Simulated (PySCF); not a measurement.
**Run report: CH8NPSSi, geometry relaxation**

The run: geometry relaxation of CH8NPSSi. Method and program: PBE0-D3(BJ)/def2-SVP geometry optimisation, gas phase (PySCF 2.14.0).

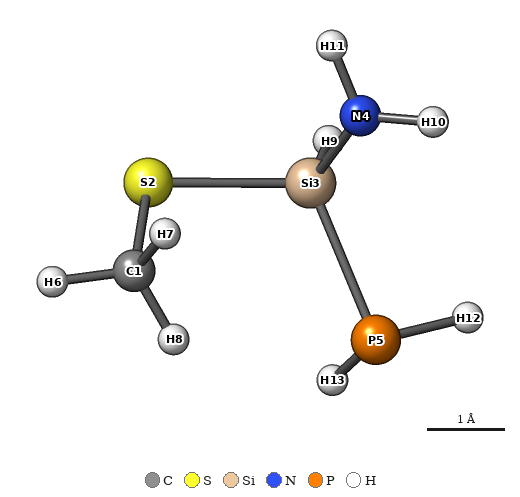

**Figure 1.** The input geometry (ball-and-stick view, seen at a tilt; atoms are numbered from 1 in the order of the input).

## The input
```
{"job": {"xc": "PBE0", "basis": "def2-SVP", "d3": "d3bj", "grid": 1, "shake": 0.01, "kind": "geom"}, "charge": 0, "multiplicity": 1}
C     -1.786850    -1.086810    -0.498540
S     -0.816310    -0.174080    -1.738090
Si     0.738910     0.571660    -0.473920
N      0.102840     1.825190     0.491230
P      1.379120    -0.954670     1.053030
H     -2.584870    -1.590400    -1.046690
H     -2.242190    -0.351270     0.185860
H     -1.157940    -1.757810     0.029460
H      1.786380     0.958340    -1.417950
H      0.538000     2.144450     1.334030
H     -0.448980     2.569220     0.062760
H      2.612750    -0.347080     1.291400
H      1.884960    -1.823620     0.133360
```

The first line tells a small driver script what to run in PySCF; the rest is the geometry in Å.

Hardware: 1 CPU thread, shared host.

Launch command:
```bash
OMP_NUM_THREADS=1 python <driver script> task.json out
```

## The program's output
```
step   0  E = -1125.87164981  max force = 0.030781
step   1  E = -1125.87792788  max force = 0.005964
step   2  E = -1125.87876571  max force = 0.000906
step   3  E = -1125.87903707  max force = 0.001506
step   4  E = -1125.87919399  max force = 0.001360
step   5  E = -1125.87930050  max force = 0.000726
step   6  E = -1125.87941486  max force = 0.001656
step   7  E = -1125.87948141  max force = 0.001915
step   8  E = -1125.87950929  max force = 0.000786
step   9  E = -1125.87951541  max force = 0.000347
optimisation converged
```

## Trajectory as extended XYZ (Å, eV, eV/Å), 10 frames, from step=0 to step=9
```
13
Properties=species:S:1:pos:R:3:forces:R:3 step=0 energy=-30636.52807
C    -1.7869   -1.0868   -0.4985   -0.8837   1.5828  -0.5652
S    -0.8163   -0.1741   -1.7381    0.3062  -0.1143  -0.2045
Si    0.7389    0.5717   -0.4739   -0.4014  -0.2982   0.0324
N     0.1028    1.8252    0.4912   -0.7272   0.6718  -0.2579
P     1.3791   -0.9547    1.0530   -1.1226   0.4403   0.9560
H    -2.5849   -1.5904   -1.0467   -0.0824  -0.2942  -0.0117
H    -2.2422   -0.3513    0.1859    0.0628  -0.2717   0.0822
H    -1.1579   -1.7578    0.0295    0.5860  -1.0545   0.7227
H     1.7864    0.9583   -1.4180    0.5026   0.1168  -0.4300
H     0.5380    2.1444    1.3340    0.2824   0.1154   0.5454
H    -0.4490    2.5692    0.0628    0.1708  -0.2152   0.0771
H     2.6128   -0.3471    1.2914    0.6753   0.3599   0.1451
H     1.8850   -1.8236    0.1334    0.6313  -1.0389  -1.0917
13
Properties=species:S:1:pos:R:3:forces:R:3 step=1 energy=-30636.69891
C    -1.8489   -1.0521   -0.4451    0.3067  -0.2867   0.0940
S    -0.7701   -0.3230   -1.7220    0.0274   0.0794   0.0093
Si    0.7161    0.5723   -0.4682    0.1077  -0.1220  -0.1025
N     0.0445    1.8518    0.4796    0.1701  -0.2538   0.2016
P     1.4664   -0.9805    1.0102    0.2354  -0.1351  -0.1058
H    -2.6721   -1.5561   -0.9675   -0.0266   0.0234   0.0137
H    -2.2422   -0.2858    0.2309   -0.0538   0.0920   0.0397
H    -1.2798   -1.8003    0.1407   -0.2437   0.1488  -0.1040
H     1.7868    0.9650   -1.4414   -0.0665   0.0231  -0.0108
H     0.4779    2.1359    1.3541   -0.0730  -0.0501  -0.0942
H    -0.3937    2.6299    0.0112   -0.1202   0.2382  -0.1095
H     2.7214   -0.3175    1.2345   -0.1206  -0.0578  -0.0153
H     2.0053   -1.8535   -0.0081   -0.1428   0.3008   0.1836
13
Properties=species:S:1:pos:R:3:forces:R:3 step=2 energy=-30636.72170
C    -1.8675   -1.0288   -0.4450    0.0397   0.0115   0.0213
S    -0.7426   -0.3670   -1.7217    0.0068  -0.0327   0.0410
Si    0.7369    0.5406   -0.4736    0.0336  -0.0466   0.0118
N     0.0327    1.7954    0.4813   -0.0377   0.0332  -0.0402
P     1.5228   -0.9815    1.0141    0.0175  -0.0402  -0.0432
H    -2.7031   -1.5073   -0.9719   -0.0182   0.0185  -0.0086
H    -2.2479   -0.2230    0.1972    0.0080   0.0062  -0.0103
H    -1.3625   -1.7821    0.1777   -0.0127   0.0176  -0.0257
H     1.7888    0.9651   -1.4510   -0.0276   0.0005  -0.0261
H     0.4521    2.0794    1.3595   -0.0206  -0.0155   0.0138
H    -0.4283    2.5727    0.0190    0.0210  -0.0023   0.0298
H     2.7494   -0.2817    1.2446   -0.0071   0.0070   0.0067
H     2.0807   -1.7958   -0.0211   -0.0027   0.0429   0.0297
13
Properties=species:S:1:pos:R:3:forces:R:3 step=3 energy=-30636.72909
C    -1.8804   -0.9961   -0.4438   -0.0707   0.0775  -0.0246
S    -0.7182   -0.4131   -1.7225    0.0082  -0.0489   0.0061
Si    0.7493    0.5108   -0.4768    0.0046   0.0185   0.0423
N     0.0114    1.7453    0.4807   -0.0368   0.0627  -0.0659
P     1.5702   -0.9925    1.0093   -0.0462   0.0058   0.0018
H    -2.7313   -1.4495   -0.9693   -0.0036   0.0066   0.0014
H    -2.2338   -0.1549    0.1684    0.0210  -0.0181   0.0003
H    -1.4187   -1.7512    0.2053    0.0365  -0.0377   0.0159
H     1.7855    0.9600   -1.4591   -0.0043  -0.0011  -0.0143
H     0.4102    2.0282    1.3682   -0.0036  -0.0208   0.0340
H    -0.4632    2.5182    0.0239    0.0328  -0.0259   0.0224
H     2.7685   -0.2525    1.2551    0.0165   0.0226   0.0180
H     2.1622   -1.7665   -0.0305    0.0456  -0.0411  -0.0373
13
Properties=species:S:1:pos:R:3:forces:R:3 step=4 energy=-30636.73336
C    -1.8956   -0.9677   -0.4449   -0.0700   0.0561  -0.0249
S    -0.7004   -0.4559   -1.7228   -0.0030  -0.0455  -0.0115
Si    0.7579    0.4856   -0.4802   -0.0198   0.0415   0.0280
N    -0.0067    1.7044    0.4773    0.0061   0.0468  -0.0393
P     1.6097   -1.0027    1.0027   -0.0421   0.0115   0.0073
H    -2.7653   -1.3866   -0.9684    0.0060   0.0016  -0.0009
H    -2.2106   -0.1020    0.1534    0.0205  -0.0148   0.0085
H    -1.4722   -1.7343    0.2167    0.0302  -0.0401   0.0170
H     1.7827    0.9548   -1.4652    0.0022  -0.0031  -0.0050
H     0.3741    1.9766    1.3761   -0.0111  -0.0130   0.0264
H    -0.4844    2.4780    0.0257    0.0303  -0.0189   0.0110
H     2.7767   -0.2217    1.2747    0.0087   0.0169   0.0185
H     2.2458   -1.7423   -0.0361    0.0421  -0.0390  -0.0352
13
Properties=species:S:1:pos:R:3:forces:R:3 step=5 energy=-30636.73626
C    -1.9071   -0.9528   -0.4469   -0.0230  -0.0027  -0.0046
S    -0.6934   -0.4855   -1.7243    0.0009  -0.0191  -0.0116
Si    0.7616    0.4692   -0.4852   -0.0253   0.0373   0.0237
N    -0.0129    1.6826    0.4719    0.0332   0.0352  -0.0128
P     1.6301   -1.0103    0.9959   -0.0147   0.0010  -0.0031
H    -2.7978   -1.3260   -0.9697    0.0042   0.0037  -0.0006
H    -2.1757   -0.0796    0.1622    0.0097  -0.0002   0.0096
H    -1.5138   -1.7454    0.2043    0.0050  -0.0185   0.0008
H     1.7806    0.9481   -1.4716   -0.0038  -0.0027  -0.0018
H     0.3421    1.9412    1.3855   -0.0034  -0.0321   0.0050
H    -0.4810    2.4618    0.0218    0.0067   0.0042  -0.0094
H     2.7672   -0.1966    1.3021   -0.0065   0.0054   0.0117
H     2.3117   -1.7206   -0.0371    0.0170  -0.0116  -0.0070
13
Properties=species:S:1:pos:R:3:forces:R:3 step=6 energy=-30636.73937
C    -1.9177   -0.9489   -0.4512    0.0501  -0.0851   0.0207
S    -0.6928   -0.5133   -1.7299    0.0155   0.0155  -0.0057
Si    0.7600    0.4559   -0.4949   -0.0363   0.0101  -0.0361
N    -0.0129    1.6726    0.4584    0.0750  -0.0216   0.0260
P     1.6347   -1.0164    0.9886    0.0210  -0.0096  -0.0077
H    -2.8409   -1.2359   -0.9713   -0.0050   0.0116   0.0047
H    -2.1089   -0.0869    0.2010   -0.0102   0.0219   0.0055
H    -1.5662   -1.7964    0.1558   -0.0264   0.0199  -0.0208
H     1.7755    0.9395   -1.4826   -0.0084  -0.0050  -0.0039
H     0.3192    1.8906    1.3909   -0.0270   0.0057  -0.0061
H    -0.4502    2.4727    0.0156   -0.0049   0.0221  -0.0042
H     2.7248   -0.1623    1.3553   -0.0189  -0.0114  -0.0005
H     2.3871   -1.6850   -0.0268   -0.0246   0.0259   0.0280
13
Properties=species:S:1:pos:R:3:forces:R:3 step=7 energy=-30636.74118
C    -1.9141   -0.9601   -0.4533    0.0725  -0.0985   0.0180
S    -0.6988   -0.5139   -1.7383    0.0182   0.0311   0.0061
Si    0.7564    0.4564   -0.5052   -0.0168  -0.0073  -0.0031
N     0.0021    1.6847    0.4476    0.0516  -0.0022   0.0133
P     1.6129   -1.0199    0.9844    0.0305  -0.0100  -0.0101
H    -2.8618   -1.1768   -0.9630   -0.0125   0.0159   0.0083
H    -2.0486   -0.1245    0.2464   -0.0206   0.0248  -0.0010
H    -1.5875   -1.8538    0.0993   -0.0277   0.0357  -0.0211
H     1.7746    0.9317   -1.4937   -0.0145   0.0006  -0.0036
H     0.2980    1.8807    1.3969    0.0001  -0.0317  -0.0189
H    -0.4053    2.5005    0.0059   -0.0285   0.0278  -0.0163
H     2.6763   -0.1524    1.3956   -0.0166  -0.0154  -0.0072
H     2.4074   -1.6665   -0.0137   -0.0357   0.0292   0.0357
13
Properties=species:S:1:pos:R:3:forces:R:3 step=8 energy=-30636.74194
C    -1.9036   -0.9739   -0.4546    0.0385  -0.0404   0.0046
S    -0.7044   -0.4989   -1.7444    0.0079   0.0117   0.0052
Si    0.7521    0.4652   -0.5099   -0.0062  -0.0112  -0.0076
N     0.0133    1.7031    0.4414    0.0338  -0.0005  -0.0035
P     1.5845   -1.0174    0.9871    0.0125  -0.0005  -0.0035
H    -2.8607   -1.1703   -0.9550   -0.0086   0.0087   0.0040
H    -2.0260   -0.1543    0.2669   -0.0132   0.0084  -0.0024
H    -1.5760   -1.8829    0.0701   -0.0120   0.0197  -0.0077
H     1.7740    0.9308   -1.4984   -0.0060   0.0005  -0.0032
H     0.3076    1.8827    1.3940   -0.0097  -0.0065  -0.0040
H    -0.3816    2.5280    0.0043   -0.0144   0.0046   0.0043
H     2.6487   -0.1575    1.4097   -0.0043  -0.0076  -0.0027
H     2.3839   -1.6684   -0.0021   -0.0182   0.0132   0.0166
13
Properties=species:S:1:pos:R:3:forces:R:3 step=9 energy=-30636.74211
C    -1.8981   -0.9777   -0.4554    0.0010   0.0039  -0.0047
S    -0.7046   -0.4914   -1.7463   -0.0027  -0.0030   0.0026
Si    0.7521    0.4692   -0.5110   -0.0007  -0.0057   0.0086
N     0.0188    1.7098    0.4402    0.0178   0.0170  -0.0163
P     1.5734   -1.0151    0.9905   -0.0015   0.0054   0.0012
H    -2.8557   -1.1774   -0.9539   -0.0008   0.0002  -0.0012
H    -2.0267   -0.1597    0.2672   -0.0002  -0.0004  -0.0011
H    -1.5656   -1.8852    0.0673    0.0007   0.0004   0.0016
H     1.7754    0.9302   -1.5002   -0.0010   0.0012  -0.0003
H     0.3110    1.8879    1.3936   -0.0059  -0.0096   0.0033
H    -0.3787    2.5347    0.0049   -0.0083  -0.0053   0.0055
H     2.6454   -0.1640    1.4093    0.0016  -0.0008   0.0007
H     2.3650   -1.6750    0.0028   -0.0001  -0.0035   0.0003
```

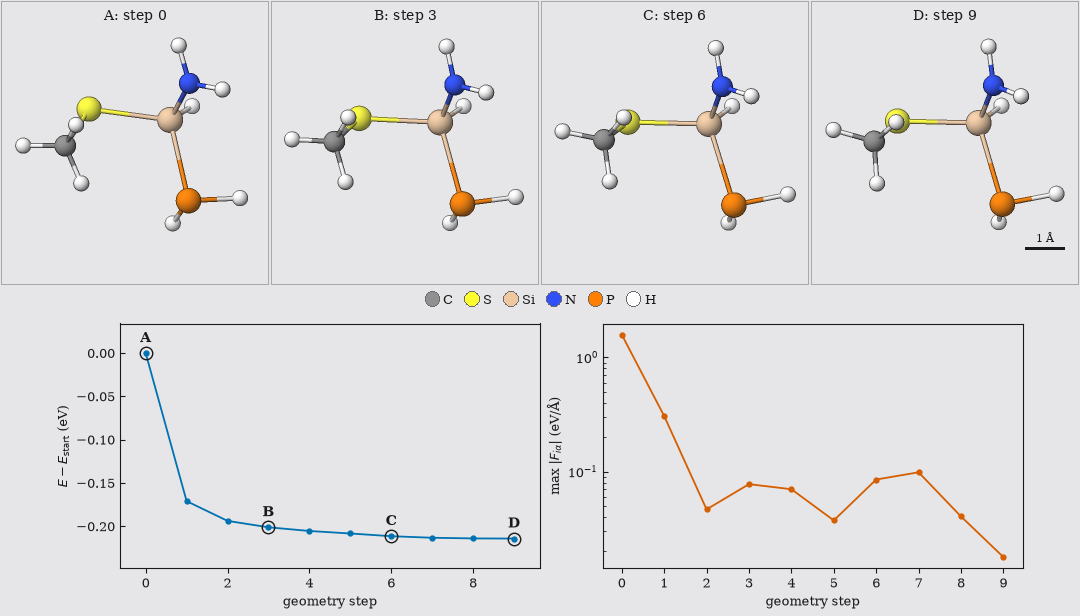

**Figure 2.** Frames of the relaxation (ball-and-stick view, seen at a tilt) above the curves, on which the letters mark them (steps are counted from 0).

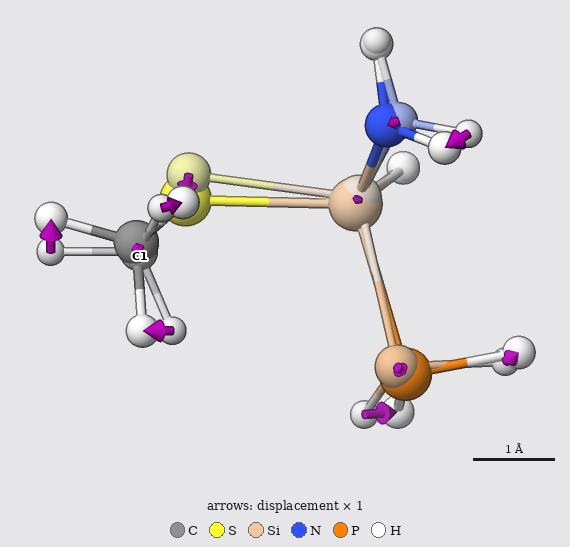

**Figure 3.** Start (faint) and end (solid) with the displacements as pink arrows, at true length (ball-and-stick view, seen at a tilt). The two geometries are laid on each other by the best rigid fit. The atom that moves furthest after the best rigid fit is H13 (0.53 Å). Largest moves by element: H 0.53 Å, S 0.35 Å, P 0.20 Å, N 0.16 Å, C 0.14 Å, Si 0.10 Å. Among the contacts that change: P5–H13 1.363 → 1.427 Å, C1–H8 1.060 → 1.099 Å, P5–H12 1.396 → 1.431 Å, Si3–H9 1.462 → 1.496 Å. Among the angles that change: H6–C1–H8 113.1° → 109.3°, N4–Si3–P5 102.7° → 105.0°, S2–Si3–P5 111.8° → 109.6°. The energy falls by 0.214 eV in 9 geometry steps. The largest force component goes from 1.6 to 0.018 eV/Å. (Atoms are counted from 1 in the order of the input.)

## Results in brief

```tsv
quantity	value
outcome	converged
total energy	−1125.879515 hartree
dipole moment	2.26 D
point group	C1
wall time	63 s
peak memory	0.51 GiB
```

Hardware: one thread of Arm Neoverse V1. The machine was shared with other jobs.
